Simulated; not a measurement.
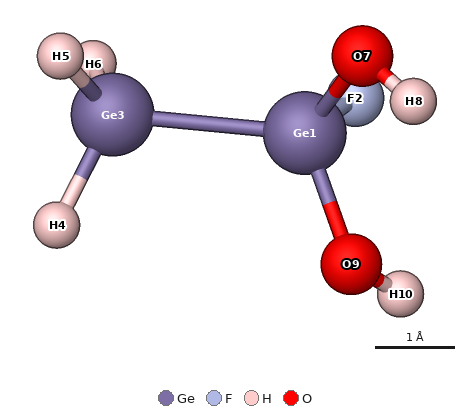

Fig. 1: The structure as given in the input (ball-and-stick view, seen at a tilt; atoms are numbered from 1 in the order of the input). Sticks mark near contacts. Bond lengths as drawn: F–Ge 1.78 Å, Ge–Ge 2.46 Å, Ge–H 1.53 to 1.59 Å, Ge–O 1.78 to 1.79 Å and H–O 0.98 Å.

## Ge2H5O2F: molecular dynamics (part 1 of 3)

- system: Ge2H5O2F
- method: RKS PBE-D4/def2-SVP

It belongs to a series of runs on one base structure; here: dynamics from the last frame of an earlier run. Figures and captions count atoms from 1; the log counts them from 0 in places.

Log
```
Engine: dft, aarch64-unknown-linux-gnu
Functional definition: PBE
  parameter kappa = 0.804
  parameter beta = 0.06672455060314922
  exchange = pbe_x(kappa = kappa, mu = beta*pi^2/3)
  correlation = pbe_c(beta = beta)
1426 factors; their error is unknown
mean field evaluation 1: about -119875.5351 eV, gradient 8.6e1 eV
mean field evaluation 2: about -119799.1237 eV, gradient 2.0e2 eV
mean field evaluation 4: about -119886.5854 eV, gradient 2.4e1 eV
mean field evaluation 8: about -119887.5458 eV, gradient 3.3e-1 eV
mean field evaluation 16: about -119887.4608 eV, gradient 1.2e-4 eV
mean field -119887.46082001 eV, -4405.7829224958 hartree, gradient 2.1e-5 eV, S^2 0.000000; 0 other end points of the search recorded, 0 dependent functions left out
the calculation of the forces begins
reference -119887.46085764 eV, -4405.7829238787 hartree; 47, 47 occupied and 84, 84 virtual orbitals, 1426 factors
md step     0: t =     0.00 fs  T =   500.0 K  F+E_penalty+E_count = -119887.67179240 eV  E_kin = 0.517040 eV  conserved = -119887.15475241 eV  (29 SCF iters)
these checks for a lower state are left out or cut short: starts, cluster_reference, orbital_swaps, neighbouring_geometries, increment
1426 factors; their error is unknown
mean field -119887.45390148 eV, -4405.7826682444 hartree, gradient 7.5e-5 eV, S^2 0.000000; 0 other end points of the search recorded, 0 dependent functions left out
the calculation of the forces begins
reference -119887.45393907 eV, -4405.7826696257 hartree; 47, 47 occupied and 84, 84 virtual orbitals, 1426 factors
md step     1: t =     0.50 fs  T =   493.4 K  F+E_penalty+E_count = -119887.66496870 eV  E_kin = 0.510224 eV  conserved = -119887.15474477 eV  (27 SCF iters)
[... from here on the SCF iterations and repeated set-up lines of each step are left out, up to the last step ...]
md step     2: t =     1.00 fs  T =   483.6 K  F+E_penalty+E_count = -119887.65484547 eV  E_kin = 0.500131 eV  conserved = -119887.15471454 eV  (27 SCF iters)
md step     3: t =     1.50 fs  T =   471.2 K  F+E_penalty+E_count = -119887.64187465 eV  E_kin = 0.487211 eV  conserved = -119887.15466407 eV  (28 SCF iters)
md step     4: t =     2.00 fs  T =   456.7 K  F+E_penalty+E_count = -119887.62682831 eV  E_kin = 0.472228 eV  conserved = -119887.15460019 eV  (27 SCF iters)
md step     5: t =     2.50 fs  T =   441.1 K  F+E_penalty+E_count = -119887.61069100 eV  E_kin = 0.456158 eV  conserved = -119887.15453339 eV  (27 SCF iters)
md step     6: t =     3.00 fs  T =   425.5 K  F+E_penalty+E_count = -119887.59449889 eV  E_kin = 0.440023 eV  conserved = -119887.15447545 eV  (28 SCF iters)
md step     7: t =     3.50 fs  T =   410.7 K  F+E_penalty+E_count = -119887.57915915 eV  E_kin = 0.424723 eV  conserved = -119887.15443624 eV  (28 SCF iters)
md step     8: t =     4.00 fs  T =   397.3 K  F+E_penalty+E_count = -119887.56529672 eV  E_kin = 0.410876 eV  conserved = -119887.15442109 eV  (28 SCF iters)
md step     9: t =     4.50 fs  T =   385.6 K  F+E_penalty+E_count = -119887.55317158 eV  E_kin = 0.398743 eV  conserved = -119887.15442899 eV  (27 SCF iters)
md step    10: t =     5.00 fs  T =   375.4 K  F+E_penalty+E_count = -119887.54269214 eV  E_kin = 0.388239 eV  conserved = -119887.15445317 eV  (27 SCF iters)
md step    11: t =     5.50 fs  T =   366.5 K  F+E_penalty+E_count = -119887.53351756 eV  E_kin = 0.379034 eV  conserved = -119887.15448308 eV  (27 SCF iters)
md step    12: t =     6.00 fs  T =   358.5 K  F+E_penalty+E_count = -119887.52521597 eV  E_kin = 0.370707 eV  conserved = -119887.15450886 eV  (27 SCF iters)
md step    13: t =     6.50 fs  T =   350.9 K  F+E_penalty+E_count = -119887.51742327 eV  E_kin = 0.362902 eV  conserved = -119887.15452131 eV  (27 SCF iters)
md step    14: t =     7.00 fs  T =   343.7 K  F+E_penalty+E_count = -119887.50996846 eV  E_kin = 0.355451 eV  conserved = -119887.15451771 eV  (27 SCF iters)
md step    15: t =     7.50 fs  T =   336.9 K  F+E_penalty+E_count = -119887.50292503 eV  E_kin = 0.348426 eV  conserved = -119887.15449918 eV  (27 SCF iters)
md step    16: t =     8.00 fs  T =   330.8 K  F+E_penalty+E_count = -119887.49659501 eV  E_kin = 0.342124 eV  conserved = -119887.15447052 eV  (27 SCF iters)
md step    17: t =     8.50 fs  T =   325.9 K  F+E_penalty+E_count = -119887.49143629 eV  E_kin = 0.336998 eV  conserved = -119887.15443823 eV  (28 SCF iters)
md step    18: t =     9.00 fs  T =   322.6 K  F+E_penalty+E_count = -119887.48795957 eV  E_kin = 0.333550 eV  conserved = -119887.15440969 eV  (28 SCF iters)
md step    19: t =     9.50 fs  T =   321.3 K  F+E_penalty+E_count = -119887.48661757 eV  E_kin = 0.332227 eV  conserved = -119887.15439074 eV  (27 SCF iters)
md step    20: t =    10.00 fs  T =   322.3 K  F+E_penalty+E_count = -119887.48771008 eV  E_kin = 0.333324 eV  conserved = -119887.15438574 eV  (27 SCF iters)
md step    21: t =    10.50 fs  T =   325.8 K  F+E_penalty+E_count = -119887.49131482 eV  E_kin = 0.336918 eV  conserved = -119887.15439653 eV  (28 SCF iters)
md step    22: t =    11.00 fs  T =   331.5 K  F+E_penalty+E_count = -119887.49725309 eV  E_kin = 0.342830 eV  conserved = -119887.15442326 eV  (27 SCF iters)
md step    23: t =    11.50 fs  T =   339.1 K  F+E_penalty+E_count = -119887.50508842 eV  E_kin = 0.350625 eV  conserved = -119887.15446378 eV  (28 SCF iters)
md step    24: t =    12.00 fs  T =   347.8 K  F+E_penalty+E_count = -119887.51415976 eV  E_kin = 0.359645 eV  conserved = -119887.15451469 eV  (27 SCF iters)
md step    25: t =    12.50 fs  T =   356.9 K  F+E_penalty+E_count = -119887.52364194 eV  E_kin = 0.369072 eV  conserved = -119887.15457020 eV  (27 SCF iters)
md step    26: t =    13.00 fs  T =   365.6 K  F+E_penalty+E_count = -119887.53263442 eV  E_kin = 0.378010 eV  conserved = -119887.15462422 eV  (27 SCF iters)
md step    27: t =    13.50 fs  T =   372.9 K  F+E_penalty+E_count = -119887.54026533 eV  E_kin = 0.385596 eV  conserved = -119887.15466914 eV  (27 SCF iters)
md step    28: t =    14.00 fs  T =   378.2 K  F+E_penalty+E_count = -119887.54580881 eV  E_kin = 0.391111 eV  conserved = -119887.15469805 eV  (27 SCF iters)
md step    29: t =    14.50 fs  T =   381.1 K  F+E_penalty+E_count = -119887.54879721 eV  E_kin = 0.394092 eV  conserved = -119887.15470527 eV  (27 SCF iters)
md step    30: t =    15.00 fs  T =   381.4 K  F+E_penalty+E_count = -119887.54911248 eV  E_kin = 0.394425 eV  conserved = -119887.15468776 eV  (27 SCF iters)
md step    31: t =    15.50 fs  T =   379.5 K  F+E_penalty+E_count = -119887.54703385 eV  E_kin = 0.392388 eV  conserved = -119887.15464583 eV  (27 SCF iters)
md step    32: t =    16.00 fs  T =   375.8 K  F+E_penalty+E_count = -119887.54322319 eV  E_kin = 0.388638 eV  conserved = -119887.15458546 eV  (28 SCF iters)
md step    33: t =    16.50 fs  T =   371.5 K  F+E_penalty+E_count = -119887.53863096 eV  E_kin = 0.384114 eV  conserved = -119887.15451704 eV  (27 SCF iters)
md step    34: t =    17.00 fs  T =   367.4 K  F+E_penalty+E_count = -119887.53433140 eV  E_kin = 0.379877 eV  conserved = -119887.15445390 eV  (27 SCF iters)
md step    35: t =    17.50 fs  T =   364.5 K  F+E_penalty+E_count = -119887.53131344 eV  E_kin = 0.376904 eV  conserved = -119887.15440919 eV  (27 SCF iters)
md step    36: t =    18.00 fs  T =   363.5 K  F+E_penalty+E_count = -119887.53027776 eV  E_kin = 0.375885 eV  conserved = -119887.15439324 eV  (27 SCF iters)
md step    37: t =    18.50 fs  T =   364.7 K  F+E_penalty+E_count = -119887.53149003 eV  E_kin = 0.377084 eV  conserved = -119887.15440641 eV  (27 SCF iters)
md step    38: t =    19.00 fs  T =   367.8 K  F+E_penalty+E_count = -119887.53474922 eV  E_kin = 0.380305 eV  conserved = -119887.15444466 eV  (28 SCF iters)
md step    39: t =    19.50 fs  T =   372.3 K  F+E_penalty+E_count = -119887.53946084 eV  E_kin = 0.384964 eV  conserved = -119887.15449698 eV  (28 SCF iters)
md step    40: t =    20.00 fs  T =   377.4 K  F+E_penalty+E_count = -119887.54480630 eV  E_kin = 0.390256 eV  conserved = -119887.15455023 eV  (27 SCF iters)
md step    41: t =    20.50 fs  T =   382.3 K  F+E_penalty+E_count = -119887.54994818 eV  E_kin = 0.395356 eV  conserved = -119887.15459258 eV  (27 SCF iters)
md step    42: t =    21.00 fs  T =   386.4 K  F+E_penalty+E_count = -119887.55421582 eV  E_kin = 0.399599 eV  conserved = -119887.15461634 eV  (28 SCF iters)
md step    43: t =    21.50 fs  T =   389.3 K  F+E_penalty+E_count = -119887.55722742 eV  E_kin = 0.402608 eV  conserved = -119887.15461905 eV  (27 SCF iters)
md step    44: t =    22.00 fs  T =   391.0 K  F+E_penalty+E_count = -119887.55893112 eV  E_kin = 0.404328 eV  conserved = -119887.15460315 eV  (27 SCF iters)
md step    45: t =    22.50 fs  T =   391.6 K  F+E_penalty+E_count = -119887.55957047 eV  E_kin = 0.404996 eV  conserved = -119887.15457422 eV  (27 SCF iters)
md step    46: t =    23.00 fs  T =   391.7 K  F+E_penalty+E_count = -119887.55959772 eV  E_kin = 0.405058 eV  conserved = -119887.15453948 eV  (27 SCF iters)
md step    47: t =    23.50 fs  T =   391.7 K  F+E_penalty+E_count = -119887.55956084 eV  E_kin = 0.405054 eV  conserved = -119887.15450635 eV  (27 SCF iters)
md step    48: t =    24.00 fs  T =   392.1 K  F+E_penalty+E_count = -119887.55998853 eV  E_kin = 0.405508 eV  conserved = -119887.15448058 eV  (27 SCF iters)
md step    49: t =    24.50 fs  T =   393.4 K  F+E_penalty+E_count = -119887.56129282 eV  E_kin = 0.406826 eV  conserved = -119887.15446656 eV  (27 SCF iters)
md step    50: t =    25.00 fs  T =   395.7 K  F+E_penalty+E_count = -119887.56369718 eV  E_kin = 0.409230 eV  conserved = -119887.15446684 eV  (27 SCF iters)
md step    51: t =    25.50 fs  T =   399.1 K  F+E_penalty+E_count = -119887.56719568 eV  E_kin = 0.412714 eV  conserved = -119887.15448189 eV  (27 SCF iters)
md step    52: t =    26.00 fs  T =   403.3 K  F+E_penalty+E_count = -119887.57154437 eV  E_kin = 0.417034 eV  conserved = -119887.15451047 eV  (27 SCF iters)
md step    53: t =    26.50 fs  T =   407.8 K  F+E_penalty+E_count = -119887.57628213 eV  E_kin = 0.421733 eV  conserved = -119887.15454939 eV  (28 SCF iters)
md step    54: t =    27.00 fs  T =   412.1 K  F+E_penalty+E_count = -119887.58078008 eV  E_kin = 0.426186 eV  conserved = -119887.15459387 eV  (27 SCF iters)
md step    55: t =    27.50 fs  T =   415.5 K  F+E_penalty+E_count = -119887.58431458 eV  E_kin = 0.429677 eV  conserved = -119887.15463786 eV  (27 SCF iters)
md step    56: t =    28.00 fs  T =   417.3 K  F+E_penalty+E_count = -119887.58616193 eV  E_kin = 0.431485 eV  conserved = -119887.15467710 eV  (28 SCF iters)
md step    57: t =    28.50 fs  T =   416.8 K  F+E_penalty+E_count = -119887.58569447 eV  E_kin = 0.430991 eV  conserved = -119887.15470339 eV  (27 SCF iters)
md step    58: t =    29.00 fs  T =   413.7 K  F+E_penalty+E_count = -119887.58248783 eV  E_kin = 0.427776 eV  conserved = -119887.15471176 eV  (28 SCF iters)
md step    59: t =    29.50 fs  T =   407.8 K  F+E_penalty+E_count = -119887.57640219 eV  E_kin = 0.421703 eV  conserved = -119887.15469906 eV  (28 SCF iters)
md step    60: t =    30.00 fs  T =   399.4 K  F+E_penalty+E_count = -119887.56763077 eV  E_kin = 0.412965 eV  conserved = -119887.15466561 eV  (28 SCF iters)
md step    61: t =    30.50 fs  T =   388.8 K  F+E_penalty+E_count = -119887.55669417 eV  E_kin = 0.402079 eV  conserved = -119887.15461555 eV  (28 SCF iters)
md step    62: t =    31.00 fs  T =   377.0 K  F+E_penalty+E_count = -119887.54437255 eV  E_kin = 0.389815 eV  conserved = -119887.15455717 eV  (27 SCF iters)
md step    63: t =    31.50 fs  T =   364.6 K  F+E_penalty+E_count = -119887.53157822 eV  E_kin = 0.377077 eV  conserved = -119887.15450121 eV  (29 SCF iters)
md step    64: t =    32.00 fs  T =   352.7 K  F+E_penalty+E_count = -119887.51919135 eV  E_kin = 0.364733 eV  conserved = -119887.15445789 eV  (28 SCF iters)
md step    65: t =    32.50 fs  T =   341.8 K  F+E_penalty+E_count = -119887.50789890 eV  E_kin = 0.353464 eV  conserved = -119887.15443503 eV  (28 SCF iters)
md step    66: t =    33.00 fs  T =   332.3 K  F+E_penalty+E_count = -119887.49807663 eV  E_kin = 0.343642 eV  conserved = -119887.15443496 eV  (27 SCF iters)
md step    67: t =    33.50 fs  T =   324.2 K  F+E_penalty+E_count = -119887.48975112 eV  E_kin = 0.335297 eV  conserved = -119887.15445432 eV  (27 SCF iters)
md step    68: t =    34.00 fs  T =   317.3 K  F+E_penalty+E_count = -119887.48264984 eV  E_kin = 0.328165 eV  conserved = -119887.15448507 eV  (28 SCF iters)
md step    69: t =    34.50 fs  T =   311.2 K  F+E_penalty+E_count = -119887.47632249 eV  E_kin = 0.321805 eV  conserved = -119887.15451719 eV  (29 SCF iters)
md step    70: t =    35.00 fs  T =   305.3 K  F+E_penalty+E_count = -119887.47029441 eV  E_kin = 0.315753 eV  conserved = -119887.15454149 eV  (29 SCF iters)
md step    71: t =    35.50 fs  T =   299.5 K  F+E_penalty+E_count = -119887.46420752 eV  E_kin = 0.309656 eV  conserved = -119887.15455173 eV  (29 SCF iters)
md step    72: t =    36.00 fs  T =   293.4 K  F+E_penalty+E_count = -119887.45791531 eV  E_kin = 0.303369 eV  conserved = -119887.15454661 eV  (28 SCF iters)
md step    73: t =    36.50 fs  T =   287.2 K  F+E_penalty+E_count = -119887.45151195 eV  E_kin = 0.296984 eV  conserved = -119887.15452774 eV  (28 SCF iters)
md step    74: t =    37.00 fs  T =   281.2 K  F+E_penalty+E_count = -119887.44530478 eV  E_kin = 0.290805 eV  conserved = -119887.15450008 eV  (29 SCF iters)
md step    75: t =    37.50 fs  T =   275.9 K  F+E_penalty+E_count = -119887.43974093 eV  E_kin = 0.285272 eV  conserved = -119887.15446932 eV  (28 SCF iters)
md step    76: t =    38.00 fs  T =   271.6 K  F+E_penalty+E_count = -119887.43531432 eV  E_kin = 0.280874 eV  conserved = -119887.15444078 eV  (28 SCF iters)
md step    77: t =    38.50 fs  T =   268.9 K  F+E_penalty+E_count = -119887.43247414 eV  E_kin = 0.278053 eV  conserved = -119887.15442070 eV  (28 SCF iters)
md step    78: t =    39.00 fs  T =   268.0 K  F+E_penalty+E_count = -119887.43154196 eV  E_kin = 0.277130 eV  conserved = -119887.15441199 eV  (27 SCF iters)
md step    79: t =    39.50 fs  T =   269.1 K  F+E_penalty+E_count = -119887.43265849 eV  E_kin = 0.278242 eV  conserved = -119887.15441632 eV  (28 SCF iters)
md step    80: t =    40.00 fs  T =   272.0 K  F+E_penalty+E_count = -119887.43575426 eV  E_kin = 0.281321 eV  conserved = -119887.15443367 eV  (28 SCF iters)
md step    81: t =    40.50 fs  T =   276.7 K  F+E_penalty+E_count = -119887.44054757 eV  E_kin = 0.286085 eV  conserved = -119887.15446243 eV  (28 SCF iters)
md step    82: t =    41.00 fs  T =   282.4 K  F+E_penalty+E_count = -119887.44656759 eV  E_kin = 0.292068 eV  conserved = -119887.15450000 eV  (27 SCF iters)
md step    83: t =    41.50 fs  T =   288.8 K  F+E_penalty+E_count = -119887.45319859 eV  E_kin = 0.298656 eV  conserved = -119887.15454266 eV  (27 SCF iters)
md step    84: t =    42.00 fs  T =   295.1 K  F+E_penalty+E_count = -119887.45974362 eV  E_kin = 0.305158 eV  conserved = -119887.15458573 eV  (29 SCF iters)
md step    85: t =    42.50 fs  T =   300.6 K  F+E_penalty+E_count = -119887.46550293 eV  E_kin = 0.310880 eV  conserved = -119887.15462317 eV  (29 SCF iters)
md step    86: t =    43.00 fs  T =   304.8 K  F+E_penalty+E_count = -119887.46986510 eV  E_kin = 0.315215 eV  conserved = -119887.15464978 eV  (28 SCF iters)
md step    87: t =    43.50 fs  T =   307.3 K  F+E_penalty+E_count = -119887.47239680 eV  E_kin = 0.317737 eV  conserved = -119887.15466022 eV  (28 SCF iters)
md step    88: t =    44.00 fs  T =   307.8 K  F+E_penalty+E_count = -119887.47292603 eV  E_kin = 0.318274 eV  conserved = -119887.15465163 eV  (28 SCF iters)
md step    89: t =    44.50 fs  T =   306.5 K  F+E_penalty+E_count = -119887.47159515 eV  E_kin = 0.316973 eV  conserved = -119887.15462177 eV  (28 SCF iters)
md step    90: t =    45.00 fs  T =   303.9 K  F+E_penalty+E_count = -119887.46887761 eV  E_kin = 0.314304 eV  conserved = -119887.15457378 eV  (28 SCF iters)
md step    91: t =    45.50 fs  T =   300.8 K  F+E_penalty+E_count = -119887.46553144 eV  E_kin = 0.311017 eV  conserved = -119887.15451439 eV  (29 SCF iters)
md step    92: t =    46.00 fs  T =   297.9 K  F+E_penalty+E_count = -119887.46249320 eV  E_kin = 0.308040 eV  conserved = -119887.15445357 eV  (28 SCF iters)
md step    93: t =    46.50 fs  T =   296.2 K  F+E_penalty+E_count = -119887.46072153 eV  E_kin = 0.306318 eV  conserved = -119887.15440383 eV  (28 SCF iters)
md step    94: t =    47.00 fs  T =   296.5 K  F+E_penalty+E_count = -119887.46101369 eV  E_kin = 0.306640 eV  conserved = -119887.15437320 eV  (28 SCF iters)
md step    95: t =    47.50 fs  T =   299.3 K  F+E_penalty+E_count = -119887.46385309 eV  E_kin = 0.309484 eV  conserved = -119887.15436897 eV  (28 SCF iters)
md step    96: t =    48.00 fs  T =   304.5 K  F+E_penalty+E_count = -119887.46930953 eV  E_kin = 0.314918 eV  conserved = -119887.15439146 eV  (27 SCF iters)
```

Timing: the PBE-D4/def2-SVP dynamics run behind this (10 atoms in its input) took 3.2 min of wall time on 4 threads of Arm Neoverse V2, with a peak memory of 0.17 GiB. Launch command: `dft run input.yaml --threads 4 --pin off --max-ram 5120MiB --backend cpu --events-out ev --progress --plain --runs-dir out`. The host was shared, so the time is rough. The program was a development build.
